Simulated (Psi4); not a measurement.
**CH3Cl2Ga: single-point calculation**

The run: single-point calculation of CH3Cl2Ga, SMILES [CH3][Ga]([Cl])[Cl]. Method and program: r2SCAN/def2-TZVPP, RKS, dispersion D4 (Psi4 1.11).

The geometry was optimised with PBE0/def2-TZVP.

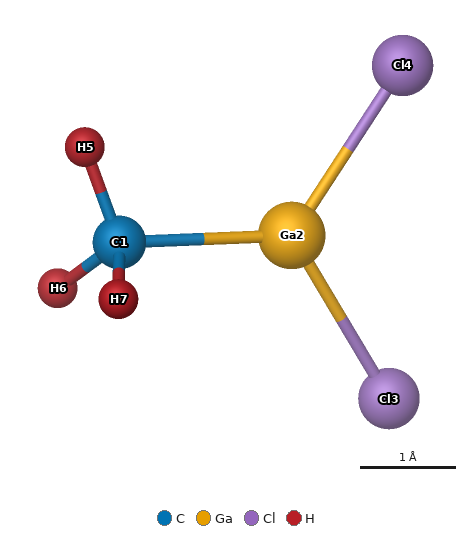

Fig. 1: The structure (ball-and-stick view, seen at a tilt; atoms are numbered from 1 in the order of the input). Sticks mark near contacts.

**Results in brief**

```csv
quantity,value
outcome,converged
total energy,−2885.241644 hartree
dispersion energy,−0.001484 hartree
basis functions,205
HOMO,−7.80 eV
LUMO,−1.74 eV
dipole moment,2.81 D
hardware,"2 threads of Intel Xeon (Sapphire Rapids), 32 GiB of memory available, shared host"
wall time,29 s (CPU time 1.7 min)
peak memory,2.4 GiB
```

**Input file (ch3cl2ga.in)**
```
memory 4400 mb

molecule mol {
  C
  Ga 1 R2
  Cl 2 R3 1 A3
  Cl 2 R4 1 A4 3 D4
  H 1 R5 2 A5 4 D5
  H 1 R6 5 A6 2 D6
  H 1 R7 5 A7 6 D7

  R2 = 1.943204
  R3 = 2.137292
  A3 = 122.8841
  R4 = 2.137178
  A4 = 123.62247
  D4 = -179.7642
  R5 = 1.089022
  A5 = 110.46069
  D5 = 7.12092
  R6 = 1.090815
  A6 = 109.9413
  D6 = -121.00908
  R7 = 1.091533
  A7 = 109.48547
  D7 = -118.73852
  symmetry c1
}

set {
  basis def2-TZVPP
  scf_type df
  dft_radial_points 99
  dft_spherical_points 590
}

E, wfn = energy('r2scan-d4', return_wfn=True)
```

Run as:
```bash
psi4 -i ch3cl2ga.in -o ch3cl2ga.out -n 2
```

**Output**
```
Psi4 1.11 release

   => Loading Basis Set <=

    Name: DEF2-TZVPP
    Role: ORBITAL
    Keyword: BASIS

   => R2SCAN-D4(BJ,EEQ)ATM: Empirical Dispersion <=

        a1 =       0.515592
        a2 =       5.773429
       alp =      16.000000
        s6 =       1.000000
        s8 =       0.601875
        s9 =       1.000000
        ga =       3.000000
        gc =       2.000000
        wf =       6.000000

         ---------------------------------------------------------
                                   SCF
                              RKS Reference
                        2 Threads,   4196 MiB Core
         ---------------------------------------------------------

  ==> Geometry <==

    Molecular point group: c1
    Full point group: C1

    Geometry (in Angstrom), charge = 0, multiplicity = 1:

       Center              X                  Y                   Z               Mass
    ------------   -----------------  -----------------  -----------------  -----------------
         C            0.001757085759     0.003678355335    -2.278868453634    12.000000000000
         GA           0.001757085759     0.003678355335    -0.335664453634    68.925573500000
         CL           0.001757085759    -1.791156559576     0.824759917656    34.968852682000
         CL          -0.005566965353     1.783300274325     0.847729811777    34.968852682000
         H            0.124071803498     1.016638384329    -2.659552057127     1.007825032230
         H            0.810363274597    -0.631056775818    -2.643758449220     1.007825032230
         H           -0.943331517611    -0.408351169408    -2.637314394622     1.007825032230

  Running in c1 symmetry.

  Rotational constants: A =      0.11893  B =      0.07440  C =      0.04616 [cm^-1]
  Rotational constants: A =   3565.39004  B =   2230.30965  C =   1383.86904 [MHz]
  Nuclear repulsion =  427.018315367886373

  Charge       = 0
  Multiplicity = 1
  Electrons    = 74
  Nalpha       = 37
  Nbeta        = 37

  ==> Algorithm <==

  SCF Algorithm Type is DF.
  DIIS enabled.
  MOM disabled.
  Fractional occupation disabled.
  Guess Type is SAD.
  Energy threshold   = 1.00e-06
  Density threshold  = 1.00e-06
  Integral threshold = 1.00e-12

  ==> Primary Basis <==

  Basis Set: DEF2-TZVPP
    Blend: DEF2-TZVPP
    Number of shells: 73
    Number of basis functions: 205
    Number of Cartesian functions: 232
    Spherical Harmonics?: true
    Max angular momentum: 3

  ==> DFT Potential <==

   => LibXC <=

    Version 7.1.2

   => Composite Functional: R2SCAN-D4BJEEQATM <=

    r2SCAN Meta-GGA XC Functional  (0.1021/acs.jpclett.0c02405)

    Deriv               =              1
    GGA                 =           TRUE
    Meta                =           TRUE

    Exchange Hybrid     =          FALSE
    MP2 Hybrid          =          FALSE

   => Exchange Functionals <=

    1.0000   XC_MGGA_X_R2SCAN

   => Correlation Functionals <=

    1.0000   XC_MGGA_C_R2SCAN

   => LibXC Density Thresholds  <==

    XC_MGGA_C_R2SCAN:  1.00E-15
    XC_MGGA_X_R2SCAN:  1.00E-11

   => Molecular Quadrature <=

    Radial Scheme          =       TREUTLER
    Pruning Scheme         =           NONE
    Nuclear Scheme         =       TREUTLER

    Blocking Scheme        =         OCTREE
    BS radius alpha        =              1
    Pruning alpha          =              1
    Radial Points          =             99
    Spherical Points       =            590
    Total Points           =         385345
    Total Blocks           =           2832
    Max Points             =            256
    Max Functions          =            184
    Weights Tolerance      =       1.00E-15

   => Loading Basis Set <=

    Name: (DEF2-TZVPP AUX)
    Role: JKFIT
    Keyword: DF_BASIS_SCF

  ==> Integral Setup <==

  DFHelper Memory: AOs need 0.199 GiB; user supplied 0.199 GiB.
  SCF_SUBTYPE=INCORE selected. In-core MEM_DF algorithm will be used.
  Using in-core AOs.

  ==> MemDFJK: Density-Fitted J/K Matrices <==

    J tasked:                   Yes
    K tasked:                    No
    wK tasked:                   No
    Memory [MiB]:               204
    Algorithm:                 Core
    Schwarz Cutoff:           1E-12
    Mask sparsity (%):       9.1041
    Fitting Condition:        1E-10

   => Auxiliary Basis Set <=

  Basis Set: (DEF2-TZVPP AUX)
    Blend: DEF2-UNIVERSAL-JKFIT
    Number of shells: 179
    Number of basis functions: 651
    Number of Cartesian functions: 830
    Spherical Harmonics?: true
    Max angular momentum: 5

  Cached 50.0% of DFT collocation blocks in 1.835 [GiB].

  Minimum eigenvalue in the overlap matrix is 4.7969018066E-04.
  Reciprocal condition number of the overlap matrix is 6.5920358891E-05.
    Using symmetric orthogonalization.

  ==> Pre-Iterations <==

  SCF Guess: Superposition of Atomic Densities via on-the-fly atomic UHF (no occupation information).

   -------------------------
    Irrep   Nso     Nmo
   -------------------------
     A        205     205
   -------------------------
    Total     205     205
   -------------------------

  ==> Iterations <==

                           Total Energy        Delta E     RMS |[F,P]|

   @DF-RKS iter SAD: -2881.95604009412273   -2.88196e+03   0.00000e+00
   @DF-RKS iter   1: -2882.67933721749750   -7.23297e-01   1.71930e-02 DIIS/ADIIS
   @DF-RKS iter   2: -2825.56780946458002    5.71115e+01   4.98962e-02 DIIS/ADIIS
   @DF-RKS iter   3: -2884.97267566704204   -5.94049e+01   3.37275e-03 DIIS/ADIIS
   @DF-RKS iter   4: -2884.91786006005077    5.48156e-02   3.93933e-03 DIIS/ADIIS
   @DF-RKS iter   5: -2885.23376307051785   -3.15903e-01   6.07563e-04 DIIS/ADIIS
   @DF-RKS iter   6: -2885.24058390864184   -6.82084e-03   2.23819e-04 DIIS/ADIIS
   @DF-RKS iter   7: -2885.24147878150279   -8.94873e-04   9.47395e-05 DIIS
   @DF-RKS iter   8: -2885.24163795957793   -1.59178e-04   1.98925e-05 DIIS
   @DF-RKS iter   9: -2885.24164416749591   -6.20792e-06   3.20269e-06 DIIS
   @DF-RKS iter  10: -2885.24164429377015   -1.26274e-07   9.39356e-07 DIIS
  Energy and wave function converged.

  ==> Post-Iterations <==

   Electrons on quadrature grid:
      Ntotal   =   74.0000003775 ; deviation = 3.775e-07

    Orbital Energies [Eh]
    ---------------------

    Doubly Occupied:

       1A   -372.027043     2A   -101.178354     3A   -101.178027
       4A    -45.773219     5A    -40.497913     6A    -40.494196
       7A    -40.493064     8A    -10.053736     9A     -9.355540
      10A     -9.355226    11A     -7.096543    12A     -7.096227
      13A     -7.092565    14A     -7.092233    15A     -7.091464
      16A     -7.091166    17A     -5.482197    18A     -3.753171
      19A     -3.744469    20A     -3.740786    21A     -0.813120
      22A     -0.811129    23A     -0.795202    24A     -0.794797
      25A     -0.792333    26A     -0.761754    27A     -0.743188
      28A     -0.678425    29A     -0.430979    30A     -0.402664
      31A     -0.400012    32A     -0.344895    33A     -0.331581
      34A     -0.314567    35A     -0.298419    36A     -0.288915
      37A     -0.286552

    Virtual:

      38A     -0.063979    39A     -0.049614    40A      0.048246
      41A      0.050269    42A      0.099713    43A      0.103912
      44A      0.108161    45A      0.141660    46A      0.163982
      47A      0.176124    48A      0.185202    49A      0.196931
      50A      0.213730    51A      0.230309    52A      0.251616
      53A      0.256454    54A      0.264973    55A      0.273879
      56A      0.309952    57A      0.352922    58A      0.357239
      59A      0.372259    60A      0.381569    61A      0.408509
      62A      0.413174    63A      0.421312    64A      0.435446
      65A      0.456969    66A      0.466871    67A      0.468656
      68A      0.513094    69A      0.519019    70A      0.529900
      71A      0.547919    72A      0.573572    73A      0.585020
      74A      0.596996    75A      0.652095    76A      0.678572
      77A      0.744372    78A      0.806459    79A      0.816900
      80A      0.826413    81A      0.860602    82A      0.883343
      83A      0.909462    84A      0.938303    85A      0.956610
      86A      0.977320    87A      0.988896    88A      1.020474
      89A      1.032184    90A      1.042697    91A      1.087190
      92A      1.101230    93A      1.131314    94A      1.138601
      95A      1.185171    96A      1.225456    97A      1.237308
      98A      1.293885    99A      1.343785   100A      1.472611
     101A      1.497720   102A      1.510174   103A      1.513284
     104A      1.563565   105A      1.574776   106A      1.749775
     107A      1.776611   108A      1.778377   109A      1.791848
     110A      1.864846   111A      1.869099   112A      1.877205
     113A      1.881264   114A      1.921455   115A      1.944061
     116A      1.947232   117A      1.996927   118A      2.030687
     119A      2.102957   120A      2.103718   121A      2.105375
     122A      2.110254   123A      2.112514   124A      2.152089
     125A      2.156652   126A      2.202531   127A      2.207569
     128A      2.241866   129A      2.246754   130A      2.267845
     131A      2.295466   132A      2.305294   133A      2.306965
     134A      2.310782   135A      2.315729   136A      2.345164
     137A      2.482227   138A      2.502399   139A      2.576757
     140A      2.597412   141A      2.608450   142A      2.614105
     143A      2.653407   144A      2.722558   145A      2.769657
     146A      2.843941   147A      2.898783   148A      2.932357
     149A      2.941121   150A      2.981530   151A      2.993834
     152A      3.099000   153A      3.118786   154A      3.186283
     155A      3.308102   156A      3.382007   157A      3.480565
     158A      3.569727   159A      3.583285   160A      3.620931
     161A      3.650516   162A      3.751499   163A      3.947144
     164A      3.952280   165A      3.981995   166A      4.083971
     167A      4.117140   168A      4.199205   169A      4.220570
     170A      4.230710   171A      4.262844   172A      4.302081
     173A      4.392304   174A      4.682280   175A      4.691156
     176A      4.772173   177A      5.212224   178A      5.221189
     179A      5.259088   180A      5.286555   181A      5.323846
     182A      5.473605   183A      5.497073   184A      5.676315
     185A      5.738859   186A      5.752809   187A      8.045115
     188A      8.058795   189A      8.064025   190A      8.066941
     191A      8.139439   192A      8.143979   193A      8.148146
     194A      8.196042   195A      8.199735   196A      8.237052
     197A     10.771522   198A     10.775667   199A     10.804122
     200A     10.807629   201A     11.071706   202A     11.144669
     203A     23.387830   204A     24.872614   205A     25.142195

    Final Occupation by Irrep:
              A
    DOCC [    37 ]
    NA   [    37 ]
    NB   [    37 ]

  @DF-RKS Final Energy: -2885.24164429377015

   => Energetics <=

    Nuclear Repulsion Energy =            427.0183153678863732
    One-Electron Energy =               -4860.0914541691699924
    Two-Electron Energy =                1685.9654972341008943
    DFT Exchange-Correlation Energy =    -138.1325182554878666
    Empirical Dispersion Energy =          -0.0014844710993134
    VV10 Nonlocal Energy =                  0.0000000000000000
    Total Energy =                      -2885.2416442937701504

Computation Completed

Properties will be evaluated at   0.000000,   0.000000,   0.000000 [a0]

Properties computed using the SCF density matrix

 Multipole Moments:

 ------------------------------------------------------------------------------------
     Multipole            Electronic (a.u.)      Nuclear  (a.u.)        Total (a.u.)
 ------------------------------------------------------------------------------------

 L = 1.  Multiply by 2.5417464519 to convert [e a0] to [Debye]
 Dipole X            :          0.0166594           -0.0163503            0.0003090
 Dipole Y            :          0.0395846           -0.0382240            0.0013606
 Dipole Z            :          5.6718525           -6.7786522           -1.1067997
 Magnitude           :                                                    1.1068006

 ------------------------------------------------------------------------------------

	total time  =         27 seconds =       0.45 minutes

    Psi4 run time: 0:00:27.33
```

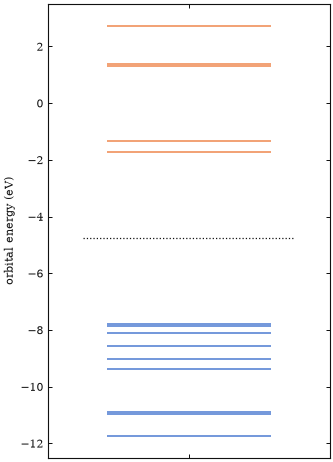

Fig. 2: Orbital energies near the frontier; the dotted line parts filled from empty levels, and levels within 0.02 eV of each other stand side by side. Highest filled −7.80 eV, lowest empty −1.74 eV, 6.06 eV apart.
